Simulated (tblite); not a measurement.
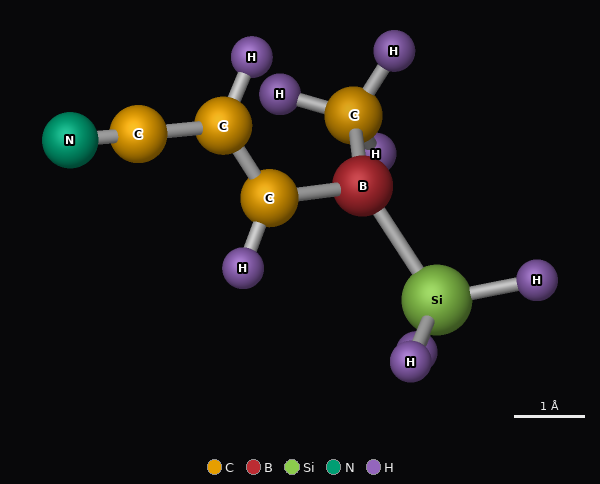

*The starting structure (ball-and-stick view, seen at a tilt).*

**Geometry relaxation, with input and output: C₄H₈BNSi**

The run: geometry relaxation of C₄H₈BNSi. Method and program: GFN2-xTB geometry optimisation, gas phase (tblite 0.8.0).

It belongs to a series of runs on one base structure; here: constitutional isomer.

## What the program printed
```
step      E/eV     max force
  0    -500.88571    3.001
  1    -500.98508    3.518
  2    -501.03918    3.323
  3    -501.13896    1.141
  4    -501.18220    0.602
  5    -501.22896    0.623
  6    -501.24901    0.432
  7    -501.27042    0.351
  8    -501.28806    0.358
  9    -501.30525    0.308
 10    -501.31946    0.330
 11    -501.33160    0.265
 12    -501.34010    0.209
 13    -501.34528    0.196
 14    -501.34899    0.140
 15    -501.35253    0.147
 16    -501.35634    0.131
 17    -501.36044    0.189
 18    -501.36447    0.172
 19    -501.36823    0.162
 20    -501.37165    0.157
 21    -501.37489    0.157
 22    -501.37828    0.193
 23    -501.38209    0.174
 24    -501.38629    0.166
 25    -501.39034    0.152
 26    -501.39374    0.152
 27    -501.39649    0.156
 28    -501.39879    0.126
 29    -501.40070    0.114
 30    -501.40218    0.101
 31    -501.40332    0.081
 32    -501.40431    0.074
 33    -501.40542    0.102
 34    -501.40671    0.098
 35    -501.40795    0.109
 36    -501.40908    0.099
 37    -501.41027    0.097
 38    -501.41163    0.103
 39    -501.41312    0.101
 40    -501.41438    0.096
 41    -501.41524    0.080
 42    -501.41589    0.073
 43    -501.41658    0.082
 44    -501.41720    0.056
 45    -501.41760    0.042
 46    -501.41783    0.035
 47    -501.41802    0.042
 48    -501.41827    0.049
 49    -501.41855    0.055
 50    -501.41882    0.047
 51    -501.41904    0.039
 52    -501.41926    0.060
 53    -501.41950    0.063
 54    -501.41972    0.054
 55    -501.41991    0.045
 56    -501.42014    0.054
 57    -501.42044    0.059
 58    -501.42075    0.066
 59    -501.42100    0.066
 60    -501.42119    0.034
 61    -501.42137    0.037
 62    -501.42160    0.059
 63    -501.42195    0.071
 64    -501.42243    0.079
 65    -501.42295    0.055
 66    -501.42336    0.042
 67    -501.42359    0.034
 68    -501.42373    0.034
 69    -501.42388    0.039
 70    -501.42411    0.048
 71    -501.42436    0.059
 72    -501.42455    0.046
 73    -501.42467    0.031
 74    -501.42478    0.031
 75    -501.42491    0.033
 76    -501.42503    0.031
 77    -501.42512    0.020
 78    -501.42519    0.021
 79    -501.42528    0.031
 80    -501.42548    0.046
 81    -501.42580    0.066
 82    -501.42625    0.072
 83    -501.42675    0.068
 84    -501.42721    0.073
 85    -501.42757    0.065
 86    -501.42780    0.038
 87    -501.42795    0.043
 88    -501.42806    0.029
 89    -501.42819    0.028
 90    -501.42831    0.040
 91    -501.42849    0.032
 92    -501.42860    0.023
 93    -501.42865    0.016
 94    -501.42871    0.019
 95    -501.42876    0.019
 96    -501.42881    0.015
 97    -501.42884    0.017
 98    -501.42886    0.018
 99    -501.42888    0.017
100    -501.42891    0.018
101    -501.42893    0.014
102    -501.42894    0.007
```

## Trajectory as extended XYZ (Å, eV, eV/Å), 14 of the 103 frames kept, from step=0 to step=102
```
15
Properties=species:S:1:pos:R:3:forces:R:3 step=0 energy=-500.88571
C    -0.8058    1.5688    0.3227   -0.3320   0.3090   0.8330
B    -0.6232    0.0974   -0.2188    0.7500  -0.4280   1.3740
Si   -1.9903   -1.2806    0.0224   -0.1580   0.0300  -0.6110
C     0.8548   -0.4451   -0.0843   -2.2950  -1.2750   0.5610
C     1.8621    0.2671   -0.4961    2.7520   0.9450  -0.7350
C     3.2243   -0.2008   -0.3999    0.6560   0.1660  -0.1870
N     4.3223   -0.5724   -0.3319   -1.7440   0.5320  -0.0580
H    -1.0220    2.3025   -0.4761   -0.1890  -0.3050   0.6000
H     0.0889    1.9363    0.8724   -0.4850  -0.1120  -0.4840
H    -1.6346    1.5511    1.1033    0.7370   0.4000  -1.1940
H    -1.3845   -2.5884   -0.2434   -0.1170  -0.1990   0.0280
H    -2.4750   -1.3266    1.4154   -0.0270   0.0540  -0.1530
H    -3.0941   -1.1154   -0.9363   -0.1680  -0.1440   0.1870
H     1.0354   -1.4269    0.3684   -0.0530   0.2630  -0.1860
H     1.6371    1.2411   -0.9396    0.6730  -0.2360   0.0240
15
Properties=species:S:1:pos:R:3:forces:R:3 step=8 energy=-501.28806
C    -0.8045    1.5670    0.3696   -0.1370   0.1290   0.1210
B    -0.5928    0.0537   -0.0118    0.0090   0.2360  -0.2060
Si   -2.0014   -1.2998   -0.0338   -0.0460  -0.0270  -0.0330
C     0.8599   -0.4483   -0.0622    0.1020   0.0560   0.0880
C     1.8979    0.2720   -0.5227    0.0880   0.0260  -0.0180
C     3.2251   -0.1735   -0.4471    0.2410  -0.2650   0.0100
N     4.3007   -0.5611   -0.3253   -0.1190   0.1010  -0.0590
H    -1.0639    2.2485   -0.4455    0.1210  -0.2900  -0.1220
H     0.0838    1.9825    0.8519   -0.2020   0.0890   0.0100
H    -1.6539    1.6486    1.0459    0.0490   0.1180   0.1930
H    -1.4298   -2.6361   -0.2500   -0.1150  -0.0830  -0.0820
H    -2.4913   -1.3201    1.3523   -0.1690  -0.0680   0.0800
H    -3.1594   -1.1414   -0.9219    0.0420  -0.0190   0.0340
H     1.0538   -1.4399    0.3430    0.2090   0.0860  -0.0670
H     1.7714    1.2559   -0.9643   -0.0730  -0.0900   0.0520
15
Properties=species:S:1:pos:R:3:forces:R:3 step=16 energy=-501.35634
C    -0.8294    1.5698    0.4138   -0.0190   0.0900   0.0230
B    -0.5799    0.0544    0.0448    0.0280   0.1200  -0.0180
Si   -2.0015   -1.3033   -0.0289   -0.0760  -0.0400   0.0170
C     0.8855   -0.4213   -0.0485    0.0990  -0.0430   0.0750
C     1.9319    0.2707   -0.5292    0.0310   0.0760  -0.0360
C     3.2536   -0.2033   -0.4708    0.0850  -0.0410   0.0390
N     4.3363   -0.5688   -0.3512   -0.0910   0.0070  -0.0760
H    -1.0660    2.1348   -0.4923    0.0000  -0.0830  -0.0070
H     0.0315    2.0615    0.8666    0.0340  -0.0220  -0.0440
H    -1.6713    1.7331    1.0838   -0.0820  -0.0850  -0.0290
H    -1.5055   -2.6630   -0.2907    0.0120  -0.0010  -0.0270
H    -2.5617   -1.3519    1.3306   -0.0730  -0.0520   0.0860
H    -3.1620   -1.1470   -0.9150    0.0730   0.1020  -0.0330
H     1.1226   -1.4097    0.3318   -0.0190  -0.0990   0.0730
H     1.8115    1.2521   -0.9664   -0.0040   0.0720  -0.0410
15
Properties=species:S:1:pos:R:3:forces:R:3 step=24 energy=-501.38629
C    -0.8450    1.5557    0.4240   -0.0350   0.0680  -0.0400
B    -0.5490    0.0416    0.1158   -0.1010   0.0120   0.0370
Si   -2.0033   -1.2966    0.0219   -0.0530  -0.0590  -0.0650
C     0.9235   -0.4038    0.0053    0.0130  -0.0790  -0.0290
C     1.9530    0.2876   -0.5152   -0.0060   0.0130  -0.0280
C     3.2708   -0.1973   -0.5001    0.0570  -0.1370   0.0360
N     4.3431   -0.6026   -0.4298   -0.0070   0.0330  -0.0530
H    -1.0840    2.0384   -0.5264   -0.0250   0.0180  -0.0450
H    -0.0057    2.1087    0.8452   -0.0450  -0.0260   0.0340
H    -1.7170    1.7149    1.0559    0.0270   0.0080   0.0200
H    -1.5416   -2.6528   -0.3284   -0.0050   0.0510   0.0420
H    -2.6534   -1.4233    1.3472    0.0580   0.0160  -0.1330
H    -3.0896   -1.0268   -0.9427    0.1120   0.0560   0.1090
H     1.1598   -1.3948    0.3803    0.1030  -0.0460   0.0970
H     1.8340    1.2590   -0.9751   -0.0930   0.0720   0.0170
15
Properties=species:S:1:pos:R:3:forces:R:3 step=31 energy=-501.40332
C    -0.8668    1.5493    0.4112    0.0240  -0.0090   0.0300
B    -0.5291    0.0300    0.1713   -0.0500  -0.0370  -0.0360
Si   -1.9866   -1.2943    0.0333    0.0040  -0.0190  -0.0200
C     0.9474   -0.4125    0.0561    0.0020   0.0280   0.0760
C     1.9530    0.2831   -0.5060   -0.0150  -0.0170   0.0440
C     3.2667   -0.2149   -0.5263    0.0230   0.0380  -0.0630
N     4.3415   -0.6173   -0.5061    0.0380  -0.0260  -0.0140
H    -1.1086    1.9971   -0.5563    0.0040  -0.0120   0.0180
H    -0.0478    2.1275    0.8334    0.0150   0.0590   0.0020
H    -1.7454    1.7046    1.0355    0.0030   0.0020  -0.0190
H    -1.5517   -2.6495   -0.3383   -0.0140   0.0200  -0.0310
H    -2.6950   -1.4636    1.3156    0.0330   0.0360  -0.0180
H    -3.0198   -0.9010   -0.9380    0.0090  -0.0340   0.0020
H     1.2242   -1.3874    0.4506   -0.0290  -0.0150   0.0360
H     1.8135    1.2568   -0.9580   -0.0470  -0.0150  -0.0070
15
Properties=species:S:1:pos:R:3:forces:R:3 step=39 energy=-501.41312
C    -0.8681    1.5485    0.4126   -0.0070  -0.0290   0.0320
B    -0.5081    0.0286    0.2115   -0.0440  -0.0710  -0.0290
Si   -1.9694   -1.2920    0.0155    0.0730   0.0480   0.0050
C     0.9693   -0.4170    0.1357   -0.0370   0.0230   0.0270
C     1.9520    0.2715   -0.4758   -0.0780  -0.0640  -0.0030
C     3.2678   -0.2153   -0.5643   -0.0550   0.0260   0.0290
N     4.3402   -0.6241   -0.5925    0.0260   0.0040  -0.0370
H    -1.1154    1.9600   -0.5679   -0.0080   0.0170  -0.0340
H    -0.0738    2.1662    0.8251    0.0530   0.0060   0.0100
H    -1.7578    1.6982    1.0212   -0.0200   0.0080   0.0100
H    -1.5659   -2.6484   -0.3846    0.0050   0.0400  -0.0100
H    -2.6887   -1.4541    1.2899    0.0060  -0.0060   0.0180
H    -2.9849   -0.8570   -0.9526   -0.0240  -0.0210  -0.0370
H     1.2417   -1.3850    0.5486    0.0400   0.0170   0.0300
H     1.7568    1.2279   -0.9442    0.0700   0.0020  -0.0090
15
Properties=species:S:1:pos:R:3:forces:R:3 step=47 energy=-501.41802
C    -0.8683    1.5480    0.4140   -0.0090  -0.0080   0.0110
B    -0.5069    0.0270    0.2276   -0.0090  -0.0260   0.0020
Si   -1.9654   -1.2830    0.0011    0.0240   0.0020  -0.0060
C     0.9691   -0.4198    0.1841    0.0000   0.0210   0.0010
C     1.9392    0.2556   -0.4596   -0.0010  -0.0030   0.0030
C     3.2549   -0.2225   -0.5737   -0.0090   0.0010  -0.0040
N     4.3318   -0.6121   -0.6525    0.0390  -0.0160  -0.0020
H    -1.1168    1.9474   -0.5720    0.0010   0.0240  -0.0080
H    -0.0749    2.1710    0.8225    0.0210  -0.0060  -0.0010
H    -1.7606    1.6998    1.0186   -0.0060   0.0160   0.0100
H    -1.5627   -2.6324   -0.4158    0.0200  -0.0030   0.0030
H    -2.6734   -1.4489    1.2821   -0.0190  -0.0190  -0.0060
H    -2.9768   -0.8548   -0.9755   -0.0200   0.0040   0.0010
H     1.2583   -1.3728    0.6200   -0.0190   0.0130   0.0150
H     1.7482    1.2054   -0.9429   -0.0140   0.0010  -0.0180
15
Properties=species:S:1:pos:R:3:forces:R:3 step=55 energy=-501.41991
C    -0.8687    1.5533    0.4168    0.0130  -0.0070   0.0130
B    -0.5148    0.0309    0.2279    0.0150  -0.0180  -0.0100
Si   -1.9670   -1.2860   -0.0067    0.0190   0.0040   0.0060
C     0.9645   -0.4116    0.1943    0.0050  -0.0070  -0.0100
C     1.9379    0.2485   -0.4608   -0.0030   0.0130   0.0140
C     3.2569   -0.2251   -0.5742   -0.0360  -0.0260  -0.0060
N     4.3343   -0.6118   -0.6663   -0.0180   0.0110   0.0180
H    -1.1137    1.9613   -0.5669    0.0000   0.0130   0.0090
H    -0.0620    2.1590    0.8249    0.0040   0.0350   0.0010
H    -1.7552    1.7159    1.0274   -0.0040   0.0030  -0.0030
H    -1.5408   -2.6288   -0.4239    0.0020   0.0040  -0.0050
H    -2.6800   -1.4669    1.2701   -0.0030  -0.0150  -0.0060
H    -2.9882   -0.8658   -0.9780    0.0100  -0.0030   0.0010
H     1.2485   -1.3547    0.6543    0.0000   0.0010   0.0040
H     1.7438    1.1897   -0.9607   -0.0050  -0.0090  -0.0250
15
Properties=species:S:1:pos:R:3:forces:R:3 step=63 energy=-501.42195
C    -0.8621    1.5660    0.4267   -0.0130  -0.0040  -0.0030
B    -0.5190    0.0405    0.2374    0.0170  -0.0130   0.0160
Si   -1.9590   -1.2895   -0.0092   -0.0120   0.0030   0.0100
C     0.9584   -0.4046    0.2064    0.0260   0.0030  -0.0120
C     1.9261    0.2402   -0.4716    0.0160  -0.0120  -0.0160
C     3.2442   -0.2378   -0.5772    0.0330   0.0040  -0.0170
N     4.3256   -0.6159   -0.6625   -0.0670   0.0060   0.0230
H    -1.1089    1.9772   -0.5546   -0.0070   0.0040  -0.0270
H    -0.0533    2.1735    0.8299   -0.0050  -0.0160   0.0120
H    -1.7477    1.7317    1.0368   -0.0120   0.0120   0.0250
H    -1.5152   -2.6225   -0.4407    0.0130   0.0130  -0.0060
H    -2.6908   -1.5059    1.2513    0.0250   0.0060   0.0060
H    -2.9812   -0.8744   -0.9806    0.0090   0.0100  -0.0200
H     1.2477   -1.3353    0.6896   -0.0100   0.0240  -0.0060
H     1.7309    1.1647   -1.0036   -0.0120  -0.0380   0.0140
15
Properties=species:S:1:pos:R:3:forces:R:3 step=71 energy=-501.42436
C    -0.8652    1.5807    0.4424    0.0050  -0.0100   0.0020
B    -0.5219    0.0525    0.2633   -0.0090   0.0250   0.0150
Si   -1.9448   -1.2877   -0.0159    0.0080   0.0030   0.0110
C     0.9543   -0.3923    0.2355   -0.0070   0.0010  -0.0110
C     1.9048    0.2189   -0.4944    0.0140   0.0020  -0.0190
C     3.2235   -0.2544   -0.5940    0.0440  -0.0310   0.0230
N     4.3053   -0.6352   -0.6565   -0.0330   0.0070  -0.0060
H    -1.1103    1.9865   -0.5433    0.0010  -0.0120   0.0350
H    -0.0501    2.1831    0.8422   -0.0240  -0.0040  -0.0110
H    -1.7471    1.7576    1.0567    0.0050  -0.0110  -0.0160
H    -1.4645   -2.5963   -0.4775    0.0090  -0.0220  -0.0090
H    -2.6814   -1.5532    1.2316    0.0090   0.0160  -0.0060
H    -2.9497   -0.8656   -1.0010   -0.0210   0.0120  -0.0070
H     1.2522   -1.2975    0.7593    0.0010   0.0220   0.0020
H     1.6905    1.1108   -1.0703   -0.0030   0.0010  -0.0020
15
Properties=species:S:1:pos:R:3:forces:R:3 step=78 energy=-501.42519
C    -0.8705    1.5827    0.4553   -0.0060   0.0040  -0.0100
B    -0.5223    0.0574    0.2777    0.0040   0.0130   0.0010
Si   -1.9357   -1.2880   -0.0218    0.0040   0.0110   0.0030
C     0.9545   -0.3807    0.2463   -0.0020  -0.0090   0.0010
C     1.8999    0.2102   -0.5057    0.0150   0.0060   0.0000
C     3.2179   -0.2670   -0.5964    0.0080   0.0000  -0.0150
N     4.2985   -0.6501   -0.6609    0.0030  -0.0080   0.0080
H    -1.1144    1.9760   -0.5347   -0.0110   0.0140   0.0020
H    -0.0577    2.1924    0.8475   -0.0170  -0.0060   0.0100
H    -1.7547    1.7633    1.0642    0.0020  -0.0130   0.0000
H    -1.4437   -2.5885   -0.4973   -0.0090  -0.0020  -0.0030
H    -2.6767   -1.5653    1.2194    0.0000   0.0000   0.0020
H    -2.9375   -0.8508   -1.0049   -0.0100  -0.0060  -0.0030
H     1.2577   -1.2695    0.7933    0.0070  -0.0050   0.0140
H     1.6801    1.0858   -1.1039    0.0120   0.0010  -0.0120
15
Properties=species:S:1:pos:R:3:forces:R:3 step=86 energy=-501.42780
C    -0.8984    1.5886    0.4783   -0.0080   0.0190   0.0060
B    -0.5140    0.0776    0.2650   -0.0030   0.0050  -0.0070
Si   -1.9181   -1.2783   -0.0384   -0.0100  -0.0060  -0.0200
C     0.9667   -0.3456    0.2383   -0.0140   0.0350   0.0010
C     1.9129    0.1926   -0.5515    0.0080  -0.0130   0.0180
C     3.2264   -0.3036   -0.6003   -0.0230   0.0090   0.0100
N     4.2982   -0.7148   -0.6198    0.0310  -0.0020  -0.0100
H    -1.1528    2.0064   -0.4986   -0.0110   0.0050  -0.0050
H    -0.1074    2.2107    0.8922    0.0300  -0.0010   0.0050
H    -1.7866    1.7227    1.0925   -0.0270   0.0000   0.0000
H    -1.4177   -2.5693   -0.5311   -0.0160   0.0010   0.0060
H    -2.6423   -1.5655    1.2108    0.0100  -0.0110   0.0060
H    -2.9458   -0.8503   -1.0010    0.0280   0.0010   0.0110
H     1.2748   -1.1893    0.8501    0.0040  -0.0350   0.0020
H     1.6996    1.0262   -1.2083    0.0010  -0.0080  -0.0210
15
Properties=species:S:1:pos:R:3:forces:R:3 step=94 energy=-501.42871
C    -0.9144    1.6012    0.4970   -0.0040   0.0030   0.0010
B    -0.5139    0.0957    0.2716   -0.0010  -0.0050  -0.0070
Si   -1.9007   -1.2747   -0.0503   -0.0070  -0.0100  -0.0080
C     0.9686   -0.3196    0.2519    0.0100   0.0060  -0.0080
C     1.9107    0.1702   -0.5732   -0.0130  -0.0140   0.0000
C     3.2232   -0.3304   -0.6031   -0.0150   0.0070  -0.0070
N     4.2941   -0.7447   -0.6152    0.0160   0.0050   0.0030
H    -1.1739    2.0272   -0.4749    0.0070   0.0000  -0.0050
H    -0.1261    2.2233    0.9170   -0.0020   0.0100   0.0030
H    -1.8057    1.7203    1.1108   -0.0020   0.0000   0.0080
H    -1.3923   -2.5539   -0.5635    0.0010  -0.0010   0.0010
H    -2.6189   -1.5931    1.1944    0.0030  -0.0010   0.0080
H    -2.9293   -0.8416   -1.0078    0.0060   0.0090   0.0030
H     1.2822   -1.1303    0.9063   -0.0120  -0.0030   0.0040
H     1.6919    0.9585   -1.2828    0.0110  -0.0040   0.0050
15
Properties=species:S:1:pos:R:3:forces:R:3 step=102 energy=-501.42894
C    -0.9183    1.6039    0.5008   -0.0030   0.0000   0.0010
B    -0.5153    0.1001    0.2666    0.0010  -0.0030  -0.0010
Si   -1.8983   -1.2751   -0.0529   -0.0020  -0.0010   0.0000
C     0.9667   -0.3159    0.2468    0.0000  -0.0040   0.0010
C     1.9116    0.1624   -0.5811    0.0000  -0.0010   0.0000
C     3.2247   -0.3367   -0.6026   -0.0010   0.0040   0.0020
N     4.2983   -0.7443   -0.6068    0.0050   0.0010   0.0000
H    -1.1774    2.0345   -0.4693    0.0050   0.0010  -0.0010
H    -0.1321    2.2260    0.9251    0.0000   0.0010  -0.0030
H    -1.8099    1.7176    1.1152   -0.0050   0.0000   0.0020
H    -1.3896   -2.5544   -0.5664    0.0000   0.0070   0.0000
H    -2.6081   -1.5947    1.1968   -0.0010   0.0000  -0.0010
H    -2.9289   -0.8398   -1.0071   -0.0010   0.0000   0.0040
H     1.2744   -1.1217    0.9101    0.0010  -0.0020  -0.0010
H     1.6979    0.9461   -1.2971    0.0000  -0.0030  -0.0030
```

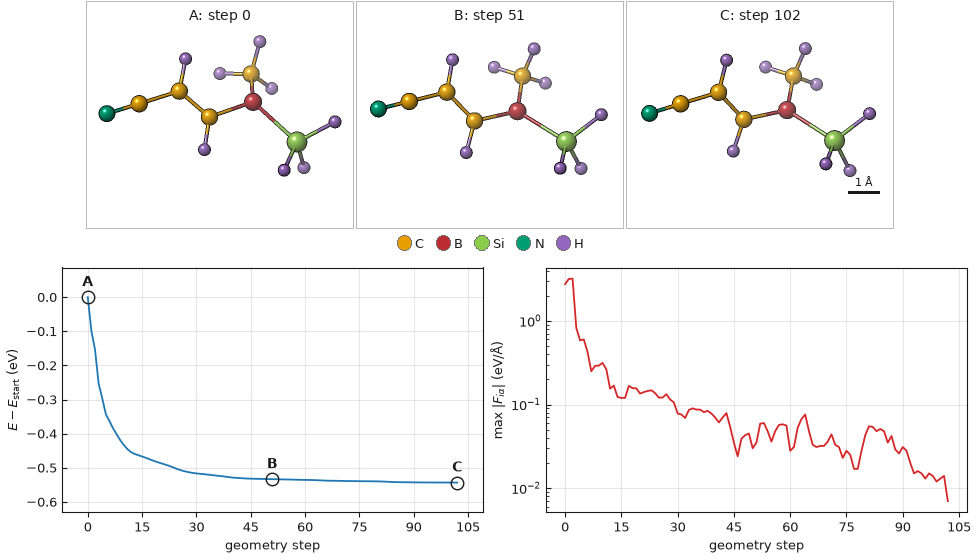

*Frames of the relaxation (ball-and-stick view, seen at a tilt) above the curves, on which the letters mark them (steps are counted from 0).*

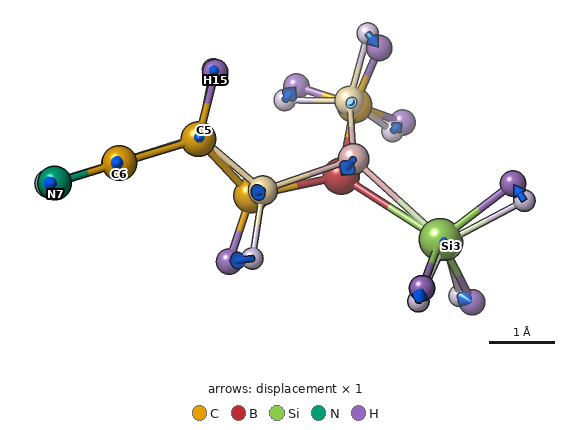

*Start (faint) and end (solid) with the displacements as blue arrows, at true length (ball-and-stick view, seen at a tilt). The two geometries are laid on each other by the best rigid fit.*

H14 moves most after the best rigid fit: 0.67 Å. Largest moves by element: H 0.67 Å, B 0.50 Å, C 0.38 Å, N 0.31 Å, Si 0.12 Å. Among the contacts that change: C1–H10 1.139 → 1.089 Å, C4–C5 1.301 → 1.344 Å, B2–C4 1.580 → 1.539 Å, C5–C6 1.444 → 1.405 Å. Among the angles that change: C1–B2–C4 113.5° → 120.4°, B2–Si3–H11 108.5° → 114.8°, H8–C1–H10 111.3° → 105.4°. The energy falls by 0.543 eV in 102 geometry steps. Largest force component: 2.8 eV/Å at the start, 0.007 eV/Å at the end. (Atoms are counted from 1 in the order of the input.)

The run was set up as follows.

## Input
```
{"job": {"kind": "relax", "xc": "GFN2-xTB", "basis": "xTB"}, "charge": 0, "multiplicity": 1}
C     -0.805800     1.568800     0.322700
B     -0.623200     0.097400    -0.218800
Si    -1.990300    -1.280600     0.022400
C      0.854800    -0.445100    -0.084300
C      1.862100     0.267100    -0.496100
C      3.224300    -0.200800    -0.399900
N      4.322300    -0.572400    -0.331900
H     -1.022000     2.302500    -0.476100
H      0.088900     1.936300     0.872400
H     -1.634600     1.551100     1.103300
H     -1.384500    -2.588400    -0.243400
H     -2.475000    -1.326600     1.415400
H     -3.094100    -1.115400    -0.936300
H      1.035400    -1.426900     0.368400
H      1.637100     1.241100    -0.939600
```

The first line tells a small driver script what to run in tblite; the rest is the geometry in Å.

Launch command:
```bash
OMP_NUM_THREADS=1 python <driver script> task.json out
```

## Key numbers

- outcome: converged
- total energy: −501.4289 eV
- hardware: 1 CPU thread, shared host
- peak memory: 0.18 GiB

Time and hardware: the GFN2-xTB geometry optimisation behind this (15 atoms in its input) took 0.49 s of wall time on one thread of Arm Neoverse V2. The machine was shared, so the time is rough.
